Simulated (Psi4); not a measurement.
# HfCl4 (hafnium tetrachloride): B3LYP/def2-SVP (core potential)

What is the vertical ionisation energy of HfCl4 (hafnium tetrachloride) at B3LYP/def2-SVP (core potential)? 

The calculation is run with Psi4 1.11.

7 further runs of the same task are left out: 6 that didn't finish, 1 set aside as unsound or not needed. Runs told in other sessions of the task aren't counted.

## (1) The structure to begin with

The species is HfCl4 (5 atoms), meant as a singlet with charge 0. SMILES: `[Cl][Hf]([Cl])([Cl])[Cl]`. The shape is that of a PBE0-D4/def2-TZVP optimisation.

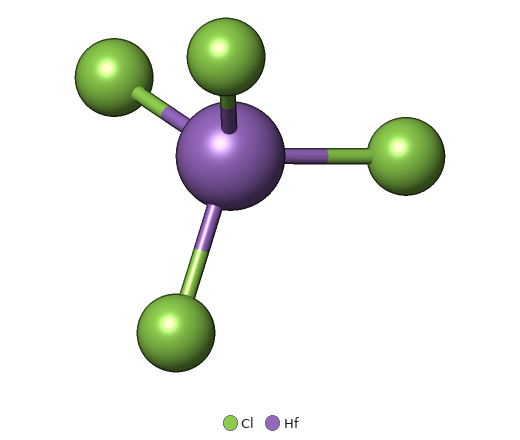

Viewed from a chosen angle; chlorine green, hafnium purple.

## (2) The energy at B3LYP/def2-SVP (core potential)

input.json

```json
{
  "schema_name": "qcschema_input",
  "schema_version": 1,
  "molecule": {
    "schema_name": "qcschema_molecule",
    "schema_version": 2,
    "symbols": ["Cl", "Hf", "Cl", "Cl", "Cl"],
    "geometry": [-0.09433513, -0.41294295, 4.35969266, 0.00022677, -5.669e-05, 5.669e-05, 2.84641887, -2.87570963, -1.67815239, -3.99146062, -0.77786796, -1.62658176, 1.23915011, 4.06657724, -1.0550152],
    "molecular_charge": 0,
    "molecular_multiplicity": 1,
    "fix_symmetry": "c1"
  },
  "driver": "energy",
  "model": {
    "method": "b3lyp",
    "basis": "def2-SVP"
  },
  "keywords": {
    "puream": true,
    "e_convergence": 1e-09,
    "d_convergence": 1e-08,
    "scf_type": "pk",
    "dft_radial_points": 99,
    "dft_spherical_points": 590
  }
}
```

On the command line:

```
$ psi4 --qcschema input.json -n 1 --memory 2200MB
```

stdout:

```text
[...]
    !!!  WARNING: ECP capability is in beta. Please check occupations closely.  !!!
[...]
  Running in c1 symmetry.
[...]
  Nuclear repulsion =  428.719924223727617
[...]
  Multiplicity = 1
[...]
  Nalpha       = 40
  Nbeta        = 40
[...]
    Number of basis functions: 104
[...]
   @RKS iter   1: -1888.54761300684163   -2.56326e-01   4.10081e-03 ADIIS/DIIS
[...]
   @RKS iter  10: -1888.63944279542329   -3.50155e-11   9.48185e-09 DIIS
[...]
    Orbital Energies [Eh]
    ---------------------
    Doubly Occupied:
       1A   -101.522276     2A   -101.522237     3A   -101.522232
       4A   -101.522229     5A     -9.477817     6A     -9.477795
       7A     -9.477790     8A     -9.477786     9A     -7.241584
      10A     -7.241566    11A     -7.241563    12A     -7.241556
      13A     -7.239276    14A     -7.239275    15A     -7.239258
      16A     -7.239257    17A     -7.239253    18A     -7.239240
      19A     -7.239238    20A     -7.239236    21A     -2.554640
      22A     -1.398475    23A     -1.398472    24A     -1.398470
      25A     -0.837546    26A     -0.824103    27A     -0.824096
      28A     -0.824091    29A     -0.420456    30A     -0.398410
      31A     -0.398403    32A     -0.398399    33A     -0.382973
      34A     -0.382973    35A     -0.363810    36A     -0.363807
[...]
  @RKS Final Energy: -1888.63944279542329
   => Energetics <=
    Nuclear Repulsion Energy =            428.7199242237276167
    One-Electron Energy =               -3475.6460083679903619
    Two-Electron Energy =                1254.2659197933892301
    DFT Exchange-Correlation Energy =     -95.9792784445497347
    Empirical Dispersion Energy =           0.0000000000000000
    VV10 Nonlocal Energy =                  0.0000000000000000
    Total Energy =                      -1888.6394427954232924
[...]
 Multipole Moments:
 ------------------------------------------------------------------------------------
     Multipole            Electronic (a.u.)      Nuclear  (a.u.)        Total (a.u.)
 ------------------------------------------------------------------------------------
 L = 1.  Multiply by 2.5417464519 to convert [e a0] to [Debye]
 Dipole X            :          0.0094430           -0.0093576            0.0000855
 Dipole Y            :         -0.0023509            0.0023394           -0.0000115
 Dipole Z            :          0.0023740           -0.0023393            0.0000347
 Magnitude           :                                                    0.0000929
[...]
```

The result, in JSON:

```text
{
 "driver": "energy",
 "model": {
  "method": "b3lyp",
  "basis": "def2-SVP"
 },
 "success": true,
 "return_result": -1888.6394427954233,
 "properties": {
  "calcinfo_nbasis": 104,
  "calcinfo_nmo": 104,
  "calcinfo_nalpha": 40,
  "calcinfo_nbeta": 40,
  "calcinfo_natom": 5,
  "nuclear_repulsion_energy": 428.7199242237276,
  "return_energy": -1888.6394427954233,
  "scf_one_electron_energy": -3475.6460083679904,
  "scf_two_electron_energy": 1254.2659197933892,
  "scf_xc_energy": -95.97927844454973,
  "scf_dipole_moment": [8.545209439603241e-05, -1.1542806739761602e-05, 3.4692826417881406e-05],
  "scf_total_energy": -1888.6394427954233,
  "scf_iterations": 10
 }
}
```

Run time: 7.5 s. Hardware: 1 thread of Intel Xeon 6975P-C (Granite Rapids), shared host; peak memory 0.97 GiB.

## (3) The doublet cation, same level

input.json

```json
{
 "schema_name": "qcschema_input",
 "schema_version": 1,
 "molecule": {
  "schema_name": "qcschema_molecule",
  "schema_version": 2,
  "symbols": ["Cl", "Hf", "Cl", "Cl", "Cl"],
  "geometry": [-0.09433513, -0.41294295, 4.35969266, 0.00022677, -5.669e-05, 5.669e-05, 2.84641887, -2.87570963, -1.67815239, -3.99146062, -0.77786796, -1.62658176, 1.23915011, 4.06657724, -1.0550152],
  "molecular_charge": 1,
  "molecular_multiplicity": 2,
  "fix_symmetry": "c1",
  "fix_com": true,
  "fix_orientation": true
 },
 "driver": "energy",
 "model": {
  "method": "b3lyp",
  "basis": "def2-SVP"
 },
 "keywords": {
  "reference": "uks",
  "puream": true,
  "e_convergence": 1e-09,
  "d_convergence": 1e-08,
  "scf_type": "pk",
  "dft_radial_points": 99,
  "dft_spherical_points": 590,
  "maxiter": 100,
  "scf_properties": ["MULLIKEN_CHARGES", "LOWDIN_CHARGES", "QUADRUPOLE"]
 }
}
```

On the command line:

```
$ psi4 --qcschema input.json -n 1 --memory 2200MB
```

stdout:

```text
[...]
    !!!  WARNING: ECP capability is in beta. Please check occupations closely.  !!!
[...]
  Running in c1 symmetry.
[...]
  Nuclear repulsion =  428.719924223727617
[...]
  Multiplicity = 2
[...]
  Nalpha       = 40
  Nbeta        = 39
[...]
    Number of basis functions: 104
[...]
   @UKS iter   1: -1888.14022662623825    8.17002e-02   3.39668e-03 ADIIS/DIIS
[...]
   @UKS iter  29: -1888.21847675370554    1.45519e-11   7.09120e-09 DIIS
[...]
   @S^2 Observed:                7.577759597E-01
[...]
  @UKS Final Energy: -1888.21847675370554
   => Energetics <=
    Nuclear Repulsion Energy =            428.7199242237276167
    One-Electron Energy =               -3458.8928195069902358
    Two-Electron Energy =                1237.6345521518580881
    DFT Exchange-Correlation Energy =     -95.6801336223009429
    Empirical Dispersion Energy =           0.0000000000000000
    VV10 Nonlocal Energy =                  0.0000000000000000
    Total Energy =                      -1888.2184767537055450
  UHF NO Occupations:
  HONO-2 :   38  A 1.9991659
  HONO-1 :   39  A 1.9981034
[...]
 Multipole Moments:
 ------------------------------------------------------------------------------------
     Multipole            Electronic (a.u.)      Nuclear  (a.u.)        Total (a.u.)
 ------------------------------------------------------------------------------------
 L = 1.  Multiply by 2.5417464519 to convert [e a0] to [Debye]
 Dipole X            :          0.1950781           -0.0011338            0.1939443
 Dipole Y            :          0.0560870            0.0002836            0.0563706
 Dipole Z            :         -0.1292067           -0.0002834           -0.1294902
 Magnitude           :                                                    0.2399161
 L = 2.  Multiply by 1.3450342976 to convert [e a0^2] to [Debye ang]
 Quadrupole XX       :       -482.1904110          434.8302570          -47.3601540
 Quadrupole XY       :         -0.2156351           -0.0440329           -0.2596681
[...]
  Mulliken Charges: (a.u.)
   Center  Symbol    Alpha    Beta     Spin     Total
       1    CL     8.61377  8.38559  0.22818  0.00064
       2    HF     5.48209  5.60575 -0.12366  0.91217
       3    CL     8.64522  8.31152  0.33371  0.04326
       4    CL     8.61373  8.38562  0.22811  0.00066
       5    CL     8.64519  8.31153  0.33366  0.04327
   Total alpha = 40.00000, Total beta = 39.00000, Total charge =  1.00000
  Lowdin Charges: (a.u.)
   Center  Symbol    Alpha    Beta     Spin     Total
       1    CL     8.43498  8.21450  0.22048  0.35052
[...]
```

The result, in JSON:

```text
{
 "driver": "energy",
 "model": {
  "method": "b3lyp",
  "basis": "def2-SVP"
 },
 "success": true,
 "return_result": -1888.2184767537055,
 "properties": {
  "calcinfo_nbasis": 104,
  "calcinfo_nmo": 104,
  "calcinfo_nalpha": 40,
  "calcinfo_nbeta": 39,
  "calcinfo_natom": 5,
  "nuclear_repulsion_energy": 428.7199242237276,
  "return_energy": -1888.2184767537055,
  "scf_one_electron_energy": -3458.8928195069902,
  "scf_two_electron_energy": 1237.634552151858,
  "scf_xc_energy": -95.68013362230094,
  "scf_dipole_moment": [0.19394427043207907, 0.05637057158918335, -0.12949017205188884],
  "scf_total_energy": -1888.2184767537055,
  "scf_iterations": 29
 }
}
```

It took 23 s on 1 thread of Intel Xeon 6975P-C (Granite Rapids), shared host; peak memory 0.97 GiB.

## (4) What came out

At B3LYP/def2-SVP (core potential):

| quantity | value |
| --- | --- |
| singlet HfCl4: total energy | -1888.63944 Eh |
| singlet HfCl4: dipole moment | 0.00 D |
| singlet HfCl4: HOMO energy | -9.36 eV |
| singlet HfCl4: LUMO energy | -2.25 eV |
| singlet HfCl4: HOMO–LUMO gap | 7.11 eV |
| doublet cation: total energy | -1888.21848 Eh |
| doublet cation: HOMO energy (highest over α and β) | -14.43 eV |
| doublet cation: LUMO energy (lowest over α and β) | -13.53 eV |
| doublet cation: ⟨S²⟩ | 0.758 |
| vertical ionisation energy (to the doublet cation) | 11.455 eV |

The vertical ionisation energy comes to 11.46 eV (1105 kJ/mol). −ε(HOMO) before ionisation, 9.36 eV, is 2.09 eV below this ionisation energy.
